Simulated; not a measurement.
# C3H2ClNO: comparison of dispersion corrections, by script

A script is to give a comparison of dispersion corrections; the system is C3H2ClNO.

Program: the Python package of the program. The levels of theory stand in the script. These are calculated values, not measurements.

## Step 1: The system

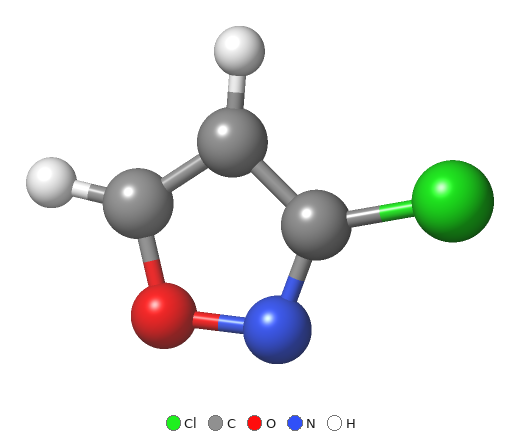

The structure that the script starts from, seen from a chosen angle (chlorine green, carbon grey, oxygen red, nitrogen blue, hydrogen white).

c3h2clno.xyz, read by the script:

```xyz
8

Cl    0.26780    2.62570    0.39740
C    -0.13680    0.99430    0.20260
C     0.74070   -0.03800   -0.16860
C    -0.05800   -1.15180   -0.18730
O    -1.32770   -0.80850    0.14990
N    -1.38180    0.55630    0.39880
H     1.79490    0.02010   -0.38900
H     0.10090   -2.19800   -0.40370
```

## Step 2: The script

File disp.py:

```python
'''Dispersion corrections for C3H2ClNO.'''

import logging
import sys

import dft as az

logging.basicConfig(stream=sys.stdout, format='%(levelname)s %(message)s')
log = logging.getLogger('dft_job')
log.setLevel(logging.INFO)

molecule = az.Crystal.molecule_from_extxyz('c3h2clno.xyz')

job = molecule.calculation().basis(gaussian='def2-SVP')
for name in ['r2scan', 'revpbe']:
    for correction in ('d3bj', 'd4'):
        report = job.functional(name, dispersion=correction).run(threads=1).report
        log.info(f'{name:8s} {correction:5s} total {report["free_energy_ev"]:.5f} eV, of which dispersion {1000 * report["dispersion"]["energy"]["ev"]:.2f} meV')
```

## Step 3: The calls as engine input

The package turns the script's settings into the engine's input (first run):

```yaml
crystal:
  periodic: [false, false, false]
  atoms:
    - { symbol: Cl, position_ang: [0.2678, 2.6257, 0.3974] }
    - { symbol: C, position_ang: [-0.1368, 0.9943, 0.2026] }
    - { symbol: C, position_ang: [0.7407, -0.038, -0.1686] }
    - { symbol: C, position_ang: [-0.058, -1.1518, -0.1873] }
    - { symbol: O, position_ang: [-1.3277, -0.8085, 0.1499] }
    - { symbol: "N", position_ang: [-1.3818, 0.5563, 0.3988] }
    - { symbol: H, position_ang: [1.7949, 0.0201, -0.389] }
    - { symbol: H, position_ang: [0.1009, -2.198, -0.4037] }
basis:
  gaussian:
    orbitals: def2-SVP
hamiltonian:
  xc: r2scan
  dispersion: d3bj
```

## Step 4: Launch

Started as:

```console
$ python disp.py
```

The program printed:

```text
DeckWarning: the engine holds no damping parameters fitted to this dispersion correction and functional, so the run takes those fitted to r2scan beside the three-body term, which d3bj leaves out (hamiltonian.dispersion, under Limitations)
INFO r2scan   d3bj  total -19187.93228 eV, of which dispersion -53.18 meV
INFO r2scan   d4    total -19187.92916 eV, of which dispersion -50.06 meV
INFO revpbe   d3bj  total -19188.92343 eV, of which dispersion -510.55 meV
INFO revpbe   d4    total -19189.11973 eV, of which dispersion -706.84 meV
```

(Warnings from the package without file and line.)

Wall time 17 s (1 thread of Arm Neoverse V2, shared host); peak memory 0.21 GiB.

## Step 5: What changed from run to run

The engine's inputs for the other runs:

Run 2, against run 1:

```diff
@@ -17 +17 @@
-  dispersion: d3bj
+  dispersion: d4
```

Run 3, against run 1:

```diff
@@ -16 +16 @@
-  xc: r2scan
+  xc: revpbe
```

Run 4, against run 1:

```diff
@@ -16,2 +16,2 @@
-  xc: r2scan
-  dispersion: d3bj
+  xc: revpbe
+  dispersion: d4
```

## Step 6: Run by run

The 4 runs, in the order started:

| run | functional | dispersion | energy (eV) | SCF cycles | CPU time (s) |
| --- | --- | --- | --- | --- | --- |
| 1 | r2scan | d3bj | -19187.9323 | 19 | 5.8 |
| 2 | r2scan | d4 | -19187.9292 | 19 | 5.8 |
| 3 | revpbe | d3bj | -19188.9234 | 19 | 2.5 |
| 4 | revpbe | d4 | -19189.1197 | 19 | 2.5 |

Totals hang on method, basis and potentials, so only like runs compare.

## Step 7: Results

| quantity | value |
| --- | --- |
| dispersion energy | -706.84 to -50.06 meV |
| runs compared | 4 |

**Reading.** The dispersion term depends on the functional it is damped for, so it isn't a property of the molecule alone. All 4 runs converged. What to keep in mind:
- The geometry is a force-field or estimated start, not a minimum of this method, and the basis set is short of its limit. D4 holds the three-body term, and d3bj doesn't.
- A dispersion term here runs with damping parameters fitted for another variant or functional.
